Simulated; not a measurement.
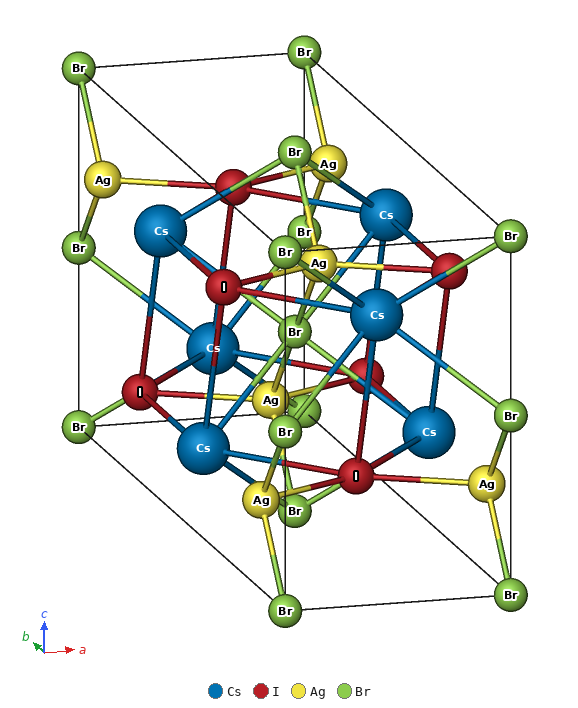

Ball-and-stick drawing of the structure, looking slightly off an axis. Atoms at the boundary of the conventional unit cell (the box) are drawn once for each face, edge or corner they touch. Cell: a = 4.84 Å, b = 15.70 Å, c = 7.66 Å, α = 90.00°, β = 90.00°, γ = 90.00°.

What is drawn is a generated cell, made by putting these elements into a known structure type (the compound may or may not exist in this form); it hasn't been relaxed. The program was used for an electronic-structure calculation on it.

> Explain the picture.

Its composition is CsAgIBr. Symmetry: Cmcm (No. 63), base-centred orthorhombic lattice. It has 16 atoms to the cell (4 Cs, 4 Ag, 4 I, 4 Br). Each I atom has five Cs and two Ag (about 3.9 to 4.8 Å to Cs, 2.8 Å to Ag) around it. The coordination shell of Ag holds two I and two Br in a distorted tetrahedral arrangement (about 2.8 Å to I, 2.7 Å to Br). The neighbours of Br are four Cs and two Ag in a distorted octahedral arrangement (about 3.5 Å to Cs, 2.7 Å to Ag). With all bonds counted the structure is a three-dimensional framework. Leaving out the bonds to Cs, what remains is AgIBr layers parallel to (010).

Computational set-up: DFT, PAW plane waves, PBE, plane-wave cutoff 420 eV, k-points about 0.23 Å⁻¹ apart, Fermi-Dirac smearing of 0.012 eV, no spin polarisation.

> Is the electronic structure metallic or gapped?

A semiconductor at this level, with a gap of 2.19 eV on the k-mesh.

> What charge does Bader's analysis assign to each element?

Cs +0.81 e; Ag +0.30 e; I -0.48 e; Br -0.62 e.

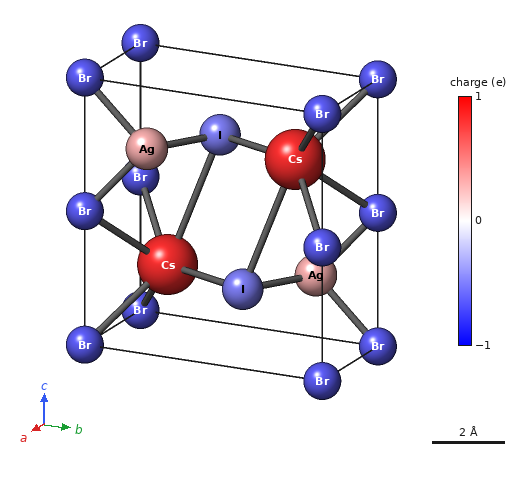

The atoms coloured by those charges. The run's cell of 8 atoms is drawn, so axes and origin can differ from the first picture.

> Has the structure come to rest?

No. The largest force is 0.40 eV/Å, on Ag. The pressure is 2.9 GPa, so the cell would expand.

The run behind this (8 atoms in its input) took 2.7 min of wall time on one thread (processor not recorded). The program was a development build.
